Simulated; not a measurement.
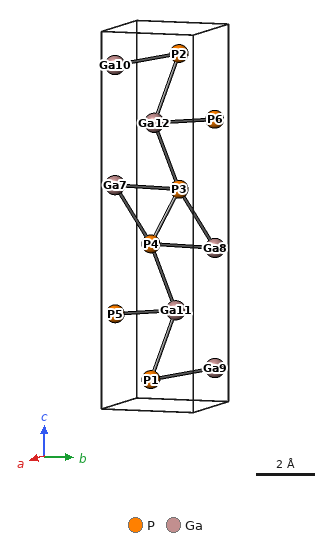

**Figure 1.** The input geometry (ball-and-stick view of the cell of the calculation, seen slightly off an axis; atoms are numbered from 1 in the order of the input).

**Run report: GaP, geometry relaxation (part 1 of 2)**

The run: geometry relaxation of GaP (Cmcm, 12 atoms in the cell). Method and program: DFT PBEsol, scalar-relativistic, plane waves, PAW, no spin polarisation.

Figures and captions count atoms from 1; the log counts them from 0 in places.

**Input**
```yaml
crystal:
  lattice:
    - [2.3105, -2.4635, 0.0]
    - [2.3105, 2.4635, 0.0]
    - [0.0, 0.0, 13.335]
  atoms:
    - { symbol: P, position: [0.611, 0.389, 0.0703] }
    - { symbol: P, position: [0.389, 0.611, 0.9297] }
    - { symbol: P, position: [0.389, 0.611, 0.5703] }
    - { symbol: P, position: [0.611, 0.389, 0.4297] }
    - { symbol: P, position: [0.8916, 0.1084, 0.25] }
    - { symbol: P, position: [0.1084, 0.8916, 0.75] }
    - { symbol: Ga, position: [0.8936, 0.1064, 0.5909] }
    - { symbol: Ga, position: [0.1064, 0.8936, 0.4091] }
    - { symbol: Ga, position: [0.1064, 0.8936, 0.0909] }
    - { symbol: Ga, position: [0.8936, 0.1064, 0.9091] }
    - { symbol: Ga, position: [0.4151, 0.5849, 0.25] }
    - { symbol: Ga, position: [0.5849, 0.4151, 0.75] }
basis:
  ecutwfc: 420
kpoints:
  mp_grid: { grid: [6, 6, 2] }
hamiltonian:
  xc: pbesol
scf:
  occupations: { method: gaussian, width: 0.1 }
output:
  forces: true
  stress: true
  eigenvalues: true
relax:
  adjacent_minimum: "off"
  f_tol: 0.05
  max_steps: 60
  cell: { stress_tol: 0.427, p_target: 42.7 }
```

Run on 4 threads of AMD EPYC (Zen 3), 64 GiB of memory available, shared host.

Run as:
```bash
dft run input.yaml --threads 4 --pin off --max-ram 10240MiB --backend cpu --events-out ev --progress --plain --runs-dir out
```

**Output**
```
Engine: dft, x86_64-unknown-linux-gnu
Pseudopotentials: kind: paw
Pseudopotential: P, paw, valence charge 5, recommended cutoff 420 eV (normal), P.paw
Pseudopotential: Ga, paw, valence charge 13, recommended cutoff 420 eV (normal), Ga.paw
Functional definition: PBEsol
  exchange = pbesol_x
  correlation = pbesol_c
Crystal: 12 atoms, lattice volume = 151.803 Å³
Basis set: ecut = 420 eV, 2967 PW (Γ), exchange–correlation on 48×48×180 points (8 copies of the dense FFT grid, shifted against one another)
Bands: 66, of which v1, the nominal top of the filled ones, is band 54 counted from 1 (53 counted from 0)
Symmetry: 8 space group operations
Space group: Cmcm (ITA 63), of the structure as read, at distance tolerance 5.3e-5 Å
k-points: 26 of 72
Non-local potential: P, projectors of the file, l = 0: 2, l = 1: 2, l = 2: 2
Non-local potential: Ga, projectors of the file, l = 0: 2, l = 1: 2, l = 2: 3, l = 3: 1
PAW form: soft (Blöchl's): semilocal exchange-correlation on the pseudo side does not see the compensation charge
PAW frozen core: P, regenerated for the run's functional, and the local potential with it (the file was generated under x = pbe(κ = 0.804, μ = 0.2195149727645171), c = pbe(β = 0.06672455060314922))
PAW frozen core: Ga, regenerated for the run's functional, and the local potential with it (the file was generated under x = pbe(κ = 0.804, μ = 0.2195149727645171), c = pbe(β = 0.06672455060314922))
PAW one-centre angular grid: P, 110 points (default); XC on 64 Gauss nodes
PAW one-centre angular grid: Ga, 590 points (default); XC on 64 Gauss nodes
Initial density: superposition of atomic densities (neutral atoms: chi_scale 0, normalization atom), corrected by the library's trained network
Initial wavefunctions: pseudopotential atomic-orbital guess
Functional: x = pbesol(κ = 0.804, μ = 0.12345679012345678), c = pbesol(β = 0.046)
SCF iter   1: F=—  HF=-26896.095104 eV  |F-HF|=—  |Δ(HF+E_count)|=         —  Δρ=5.98e-3  dr2=4.93e-2  ethr=1.77e-3  ⟨swp⟩=7.4  Hψ=7191  notcnv=0  defer=11
preconditioner: auto → Kerker (q_TF=auto, 2.578 Å⁻¹)  [metal: Δε(μ)=0.069 eV  Ē_g=14.567 eV  σ=0.100 eV  W_gap=0.34  n_scr=40 (ndim 8)  ℏωp=31.3 eV  f_vac=0.000  D(μ)=4.80/eV (n_scr^D=38)]
SCF iter   2: F=—  HF=-26896.083750 eV  |F-HF|=—  |Δ(HF+E_count)|=   1.14e-2  Δρ=3.16e-3  dr2=1.87e-2  ethr=4.56e-5  ⟨swp⟩=2.4  Hψ=3451  notcnv=0  defer=16
SCF iter   3: F=—  HF=-26896.078944 eV  |F-HF|=—  |Δ(HF+E_count)|=   4.81e-3  Δρ=1.30e-3  dr2=1.88e-3  ethr=1.73e-5  ⟨swp⟩=2.4  Hψ=2894  notcnv=0  defer=16
SCF iter   4: F=—  HF=-26896.077370 eV  |F-HF|=—  |Δ(HF+E_count)|=   1.57e-3  Δρ=3.16e-4  dr2=1.35e-4  ethr=1.74e-6  ⟨swp⟩=2.0  Hψ=2989  notcnv=0  defer=16
SCF iter   5: F=—  HF=-26896.077351 eV  |F-HF|=—  |Δ(HF+E_count)|=   1.89e-5  Δρ=8.48e-5  dr2=1.57e-5  ethr=1.25e-7  ⟨swp⟩=2.0  Hψ=2090  notcnv=0  defer=16
SCF iter   6: F=—  HF=-26896.077363 eV  |F-HF|=—  |Δ(HF+E_count)|=   1.25e-5  Δρ=2.10e-5  dr2=8.42e-7  ethr=1.45e-8  ⟨swp⟩=2.0  Hψ=2148  notcnv=0  defer=16
SCF iter   7: F=—  HF=-26896.077363 eV  |F-HF|=—  |Δ(HF+E_count)|=   1.04e-8  Δρ=1.23e-5  dr2=2.38e-7  ethr=9.26e-11  ⟨swp⟩=9.8  Hψ=7942  notcnv=0
SCF iter   8: F=-26896.077363 eV  HF=-26896.077363 eV  |F-HF|=2.21e-8  |Δ(HF+E_count)|=   2.17e-7  Δρ=3.70e-6  dr2=2.71e-8  ethr=9.26e-11  ⟨swp⟩=4.7  Hψ=6460  notcnv=0
SCF 1 converged in 8 iterations: F = -26896.077363 eV  dr2 = 2.71e-8
  greatest PAW one-centre occupation: 0.995 electrons in one spin orbital (limit 2), on the Ga atom at site 11 (counted from 0), in its partial waves of l = 2
relax step   1: F+E_penalty+E_count = -26896.07736312 eV  Δ(F+E_penalty+E_count) = +0.000e0 eV  max|allowed force component| = 3.900e-1 eV/Å  Δτ_max = 0.0000 Å  P = +38.022 GPa  Ω = 151.803 Å³  (8 SCF iters, dr2 threshold 1.00e-7 eV, accepted)
Crystal: 12 atoms, lattice volume = 148.593 Å³
Basis set: ecut = 420 eV, 2919 PW (Γ), exchange–correlation on 48×48×180 points (8 copies of the dense FFT grid, shifted against one another)
Initial density: handed on by an earlier stage of this run
Initial wavefunctions: those handed on with the density
iter 1 solved again at ethr=2.83e-6 eV; its pass at ethr=3.10e-3 eV (dr2=3.05e-3 eV) is discarded
SCF iter   1: F=—  HF=-26895.295535 eV  |F-HF|=—  |Δ(HF+E_count)|=         —  Δρ=1.86e-3  dr2=3.11e-3  ethr=2.83e-6  ⟨swp⟩=2.1  Hψ=9162  notcnv=0
preconditioner: auto → Kerker (q_TF=auto, 2.587 Å⁻¹)  [metal: Δε(μ)=0.030 eV  Ē_g=14.658 eV  σ=0.100 eV  W_gap=0.16  n_scr=40 (ndim 8)  ℏωp=31.7 eV  f_vac=0.000  D(μ)=4.45/eV (n_scr^D=28)]
SCF iter   2: F=—  HF=-26895.295100 eV  |F-HF|=—  |Δ(HF+E_count)|=   4.35e-4  Δρ=1.06e-3  dr2=1.09e-3  ethr=2.83e-6  ⟨swp⟩=1.0  Hψ=1716  notcnv=0
SCF iter   3: F=—  HF=-26895.294905 eV  |F-HF|=—  |Δ(HF+E_count)|=   1.95e-4  Δρ=1.99e-4  dr2=4.59e-5  ethr=1.01e-6  ⟨swp⟩=2.4  Hψ=3163  notcnv=0
SCF iter   4: F=—  HF=-26895.294859 eV  |F-HF|=—  |Δ(HF+E_count)|=   4.51e-5  Δρ=1.03e-4  dr2=8.53e-6  ethr=4.25e-8  ⟨swp⟩=2.0  Hψ=3122  notcnv=0
SCF iter   5: F=-26895.294860 eV  HF=-26895.294860 eV  |F-HF|=2.13e-7  |Δ(HF+E_count)|=   8.96e-7  Δρ=1.69e-5  dr2=3.94e-7  ethr=1.11e-9  ⟨swp⟩=3.8  Hψ=7690  notcnv=0
SCF 2 converged in 5 iterations: F = -26895.294860 eV  dr2 = 3.94e-7
relax step   2: F+E_penalty+E_count = -26895.29486008 eV  Δ(F+E_penalty+E_count) = +7.825e-1 eV  max|allowed force component| = 1.973e-1 eV/Å  Δτ_max = 0.0213 Å  P = +43.140 GPa  Ω = 148.593 Å³  energy of the carried Pulay correction = +1.565e-3 eV  (5 SCF iters, dr2 threshold 1.20e-6 eV, accepted)
Crystal: 12 atoms, lattice volume = 148.531 Å³
iter 1 solved again at ethr=7.52e-7 eV; its pass at ethr=3.10e-3 eV (dr2=8.12e-4 eV) is discarded
SCF iter   1: F=—  HF=-26895.286439 eV  |F-HF|=—  |Δ(HF+E_count)|=         —  Δρ=8.42e-4  dr2=9.12e-4  ethr=7.52e-7  ⟨swp⟩=2.3  Hψ=7481  notcnv=0
preconditioner: auto → Kerker (q_TF=auto, 2.587 Å⁻¹)  [metal: Δε(μ)=0.008 eV  Ē_g=14.676 eV  σ=0.100 eV  W_gap=0.05  n_scr=40 (ndim 8)  ℏωp=31.7 eV  f_vac=0.000  D(μ)=4.39/eV (n_scr^D=28)]
SCF iter   2: F=—  HF=-26895.286296 eV  |F-HF|=—  |Δ(HF+E_count)|=   1.43e-4  Δρ=4.89e-4  dr2=3.21e-4  ethr=7.52e-7  ⟨swp⟩=1.0  Hψ=1716  notcnv=0
SCF iter   3: F=—  HF=-26895.286211 eV  |F-HF|=—  |Δ(HF+E_count)|=   8.53e-5  Δρ=8.42e-5  dr2=1.02e-5  ethr=2.97e-7  ⟨swp⟩=2.1  Hψ=2357  notcnv=0
SCF iter   4: F=—  HF=-26895.286205 eV  |F-HF|=—  |Δ(HF+E_count)|=   5.66e-6  Δρ=3.59e-5  dr2=2.18e-6  ethr=1.11e-9  ⟨swp⟩=7.4  Hψ=8076  notcnv=0
SCF iter   5: F=-26895.286204 eV  HF=-26895.286204 eV  |F-HF|=1.80e-7  |Δ(HF+E_count)|=   7.48e-7  Δρ=1.12e-5  dr2=2.73e-7  ethr=1.11e-9  ⟨swp⟩=4.9  Hψ=6801  notcnv=0
SCF 3 converged in 5 iterations: F = -26895.286204 eV  dr2 = 2.73e-7
  greatest PAW one-centre occupation: 0.994 electrons in one spin orbital (limit 2), on the Ga atom at site 11 (counted from 0), in its partial waves of l = 2
relax step   3: F+E_penalty+E_count = -26895.28620429 eV  Δ(F+E_penalty+E_count) = +8.656e-3 eV  max|allowed force component| = 8.193e-2 eV/Å  Δτ_max = 0.0101 Å  P = +43.043 GPa  Ω = 148.531 Å³  energy of the carried Pulay correction = +1.596e-3 eV  (5 SCF iters, dr2 threshold 1.20e-6 eV, accepted)
Crystal: 12 atoms, lattice volume = 148.570 Å³
Basis set: ecut = 420 eV, 2915 PW (Γ), exchange–correlation on 48×48×180 points (8 copies of the dense FFT grid, shifted against one another)
iter 1 solved again at ethr=1.83e-6 eV; its pass at ethr=3.10e-3 eV (dr2=1.98e-3 eV) is discarded
SCF iter   1: F=—  HF=-26895.300638 eV  |F-HF|=—  |Δ(HF+E_count)|=         —  Δρ=1.02e-3  dr2=2.01e-3  ethr=1.83e-6  ⟨swp⟩=2.2  Hψ=7020  notcnv=0
preconditioner: auto → Kerker (q_TF=auto, 2.587 Å⁻¹)  [metal: Δε(μ)=0.047 eV  Ē_g=14.672 eV  σ=0.100 eV  W_gap=0.26  n_scr=40 (ndim 8)  ℏωp=31.7 eV  f_vac=0.000  D(μ)=4.39/eV (n_scr^D=28)]
SCF iter   2: F=—  HF=-26895.300406 eV  |F-HF|=—  |Δ(HF+E_count)|=   2.32e-4  Δρ=5.75e-4  dr2=7.40e-4  ethr=1.83e-6  ⟨swp⟩=1.0  Hψ=1716  notcnv=0
SCF iter   3: F=—  HF=-26895.300290 eV  |F-HF|=—  |Δ(HF+E_count)|=   1.16e-4  Δρ=1.08e-4  dr2=2.62e-5  ethr=6.85e-7  ⟨swp⟩=2.7  Hψ=2773  notcnv=0
SCF iter   4: F=—  HF=-26895.300282 eV  |F-HF|=—  |Δ(HF+E_count)|=   8.50e-6  Δρ=5.07e-5  dr2=4.60e-6  ethr=2.43e-8  ⟨swp⟩=2.0  Hψ=3117  notcnv=0
SCF iter   5: F=-26895.300279 eV  HF=-26895.300280 eV  |F-HF|=4.23e-7  |Δ(HF+E_count)|=   2.02e-6  Δρ=1.53e-5  dr2=6.16e-7  ethr=7.75e-10  ⟨swp⟩=6.5  Hψ=7600  notcnv=0
SCF 4 converged in 5 iterations: F = -26895.300279 eV  dr2 = 6.16e-7
  greatest PAW one-centre occupation: 0.994 electrons in one spin orbital (limit 2), on the Ga atom at site 9 (counted from 0), in its partial waves of l = 2
relax step   4: F+E_penalty+E_count = -26895.30027912 eV  Δ(F+E_penalty+E_count) = -1.407e-2 eV  max|allowed force component| = 3.075e-2 eV/Å  Δτ_max = 0.0118 Å  P = +42.781 GPa  Ω = 148.570 Å³  energy of the carried Pulay correction = +1.576e-3 eV  (5 SCF iters, dr2 threshold 8.37e-7 eV, accepted)
Initial wavefunctions: pseudopotential atomic-orbital guess (no wavefunctions were taken with the density)
iter 1 solved again at ethr=2.01e-7 eV; its pass at ethr=3.10e-3 eV (dr2=2.18e-4 eV) is discarded
SCF iter   1: F=—  HF=-26895.298898 eV  |F-HF|=—  |Δ(HF+E_count)|=         —  Δρ=3.65e-5  dr2=1.06e-6  ethr=2.01e-7  ⟨swp⟩=3.0  Hψ=11580  notcnv=0
preconditioner: auto → Kerker (q_TF=auto, 2.587 Å⁻¹)  [metal: Δε(μ)=0.043 eV  Ē_g=14.670 eV  σ=0.100 eV  W_gap=0.24  n_scr=40 (ndim 8)  ℏωp=31.7 eV  f_vac=0.000  D(μ)=4.35/eV (n_scr^D=28)]
SCF iter   2: F=—  HF=-26895.298911 eV  |F-HF|=—  |Δ(HF+E_count)|=   1.31e-5  Δρ=3.04e-5  dr2=8.67e-7  ethr=9.82e-10  ⟨swp⟩=2.0  Hψ=2666  notcnv=0
SCF iter   3: F=—  HF=-26895.298911 eV  |F-HF|=—  |Δ(HF+E_count)|=   8.13e-9  Δρ=6.36e-6  dr2=1.02e-7  ethr=8.03e-10  ⟨swp⟩=2.1  Hψ=2795  notcnv=0
SCF iter   4: F=—  HF=-26895.298911 eV  |F-HF|=—  |Δ(HF+E_count)|=   9.32e-8  Δρ=2.38e-6  dr2=1.98e-8  ethr=9.48e-11  ⟨swp⟩=2.1  Hψ=3033  notcnv=0
SCF iter   5: F=-26895.298911 eV  HF=-26895.298911 eV  |F-HF|=1.09e-9  |Δ(HF+E_count)|=   5.32e-9  Δρ=6.03e-7  dr2=1.56e-9  ethr=8.10e-12  ⟨swp⟩=5.2  Hψ=6561  notcnv=0
SCF 5 converged in 5 iterations: F = -26895.298911 eV  dr2 = 1.56e-9
  greatest PAW one-centre occupation: 0.995 electrons in one spin orbital (limit 2), on the Ga atom at site 7 (counted from 0), in its partial waves of l = 2
relax step   5: F+E_penalty+E_count = -26895.29891109 eV  Δ(F+E_penalty+E_count) = +1.368e-3 eV  max|allowed force component| = 3.063e-2 eV/Å  Δτ_max = 0.0000 Å  P = +42.777 GPa  Ω = 148.570 Å³  stress off target by 1.25e-1 GPa  SCF on the basis re-selected at this cell (its energy is not comparable with the rows above)  (5 SCF iters)
```

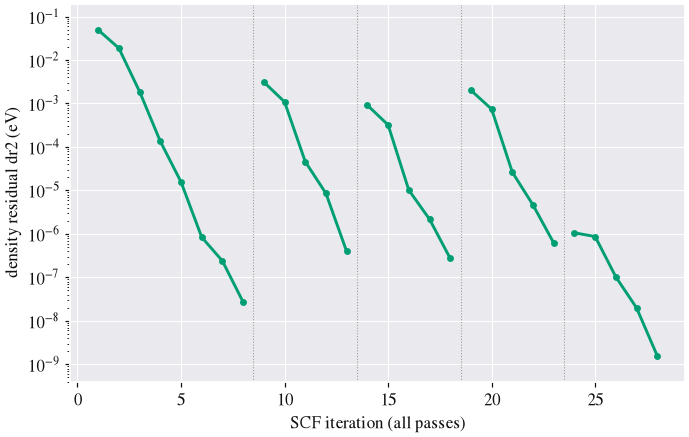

**Figure 2.** Convergence of the self-consistent field: density residual dr2 against the SCF iteration. The dotted lines part the SCF passes of the relaxation: geometry steps, rejected trials and re-solves on a re-selected basis. The 5 passes take 5 to 8 iterations each, 28 in all.

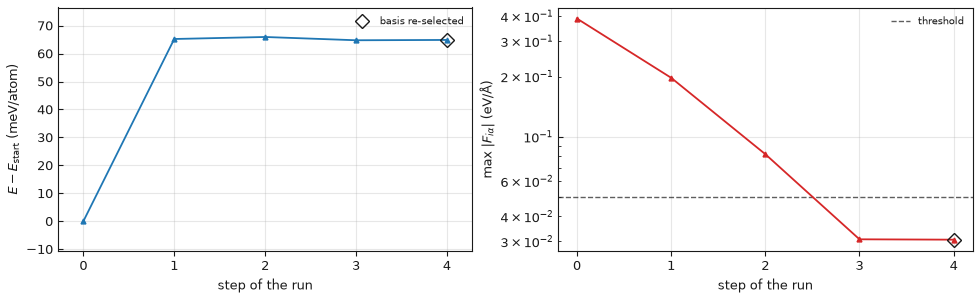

**Figure 3.** Progress of the relaxation, step by step (the first geometry is step 0 here and step 1 in the log).

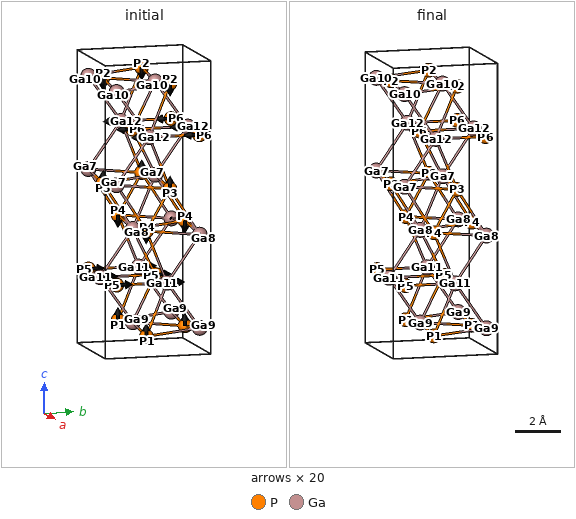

**Figure 4.** Before (left) and after (right) the relaxation, at one scale (ball-and-stick view of the cell 2 times as large as that of the calculation, set on its symmetry axes, seen slightly off an axis). The black arrows give the displacements (without the part carried along by the change of the cell), magnified 20 times. The largest moves relative to the cell, 0.043 Å, are those of Ga11 and Ga12. By element the largest moves are Ga 0.043 Å, P 0.038 Å. The drawn cell changes as follows: a 4.621 → 4.617 Å (−0.1 %), b 4.927 → 4.865 Å (−1.3 %), c 13.335 → 13.228 Å (−0.8 %); the volume changes by −2.1 %. Among the contacts that change: Ga10–Ga12 2.610 → 2.562 Å, P1–Ga9 2.501 → 2.464 Å, P5–Ga11 2.579 → 2.542 Å, P1–Ga11 2.583 → 2.549 Å. The space group stays Cmcm (No. 63). The energy rises by 64.8 meV per atom in 3 geometry steps. With the target pressure of 42.7 GPa, the enthalpy E + pV changes by −7.1 meV per atom. Largest force component: 0.39 eV/Å at the start, 0.031 eV/Å at the end. Pressure: 38.02 GPa at the start and 42.78 GPa at the end. A last SCF at the same geometry on a re-selected plane-wave basis shifts the energy by +0.1 meV per atom. (Atoms are counted from 1 in the order of the input.)

Cost: the PBEsol cell relaxation behind this (12 atoms in its input) took 28 s of wall time on 4 threads of AMD EPYC 7R43 (Zen 3). The machine was shared with other jobs. The program was a development build.
